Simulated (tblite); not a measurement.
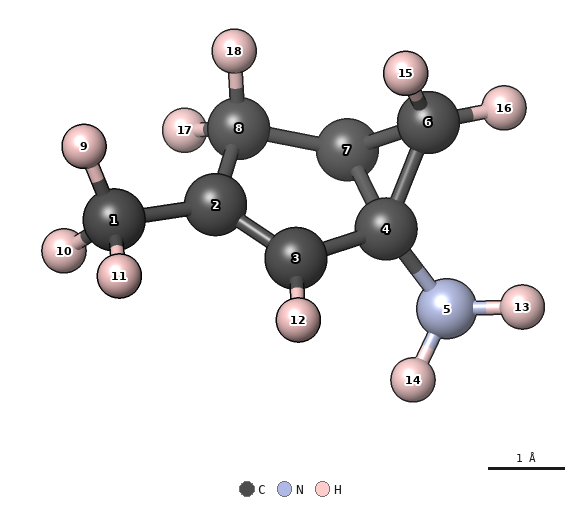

C7H10N (multiplicity 2), before the relaxation. Style: ball-and-stick. Shown at a tilt.

All numbers below come from GFN2-xTB geometry optimisation, gas phase in tblite.

```xyz
18

C     2.4767    0.5266    0.0620
C     1.0655    0.1165   -0.2589
C     0.0218    0.8396    0.0748
C    -1.2519    0.2214   -0.3532
N    -2.2263    1.0670   -0.9880
C    -1.6708   -1.1445    0.1367
C    -0.8384   -1.0118   -1.1305
C     0.6677   -1.1202   -0.9289
H     3.0104   -0.3081    0.5450
H     2.9490    0.7505   -0.9119
H     2.4981    1.4487    0.6942
H     0.0560    1.8089    0.5913
H    -3.1448    1.0866   -0.4861
H    -1.8477    2.0231   -1.1787
H    -1.1695   -1.5478    1.0391
H    -2.7081   -1.4755   -0.0322
H     1.2107   -1.2823   -1.8799
H     0.8929   -1.9924   -0.2711
```

What does the optimiser find from here?

Answer. The largest move after the best rigid fit is that of H13, 0.50 Å. Largest moves by element: H 0.50 Å, N 0.19 Å, C 0.11 Å. Near-neighbour distances that change, for instance: C6–C7 1.522 → 1.466 Å, C2–C8 1.462 → 1.514 Å, C4–C6 1.510 → 1.544 Å, N5–H13 1.047 → 1.015 Å. Bond angles that change, for instance: N5–C4–C7 115.9° → 125.4°, C4–C6–H16 118.9° → 112.1°, C3–C4–C6 121.5° → 116.3°. Among other motions, torsion angles change about C4–N5 by about 30°. The energy falls by 11.0 kcal/mol in 125 geometry steps.

The structure at the end:

```xyz
18

C     2.4674    0.4750    0.1108
C     1.0528    0.1538   -0.2236
C    -0.0371    0.8742    0.0496
C    -1.2713    0.2296   -0.4654
N    -2.3885    0.9985   -0.9082
C    -1.6057   -1.1652    0.1064
C    -0.7838   -1.0351   -1.1002
C     0.7055   -1.1122   -0.9769
H     2.8973   -0.3044    0.7399
H     3.0657    0.5331   -0.7985
H     2.5339    1.4251    0.6357
H    -0.0516    1.8376    0.5336
H    -2.9251    1.3605   -0.1266
H    -2.0808    1.7779   -1.4798
H    -1.1667   -1.5038    1.0397
H    -2.6493   -1.4153   -0.0154
H     1.2006   -1.1128   -1.9532
H     1.0281   -2.0101   -0.4442
```

The end point in the same view:

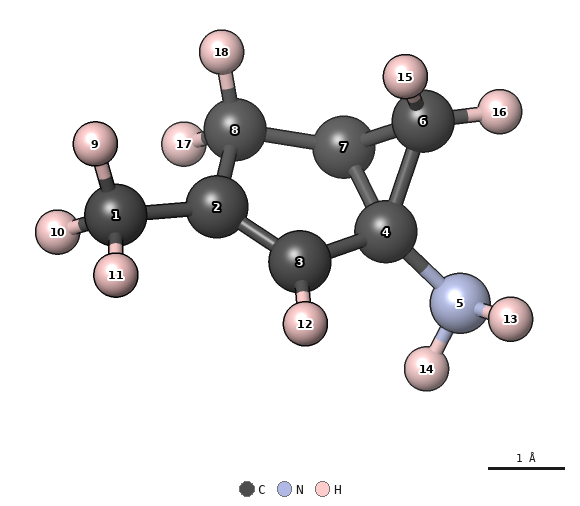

The GFN2-xTB geometry optimisation behind this (18 atoms in its input) took 0.78 s of wall time on one thread of Arm Neoverse V1, with a peak memory of 0.18 GiB. The host was shared with other jobs.
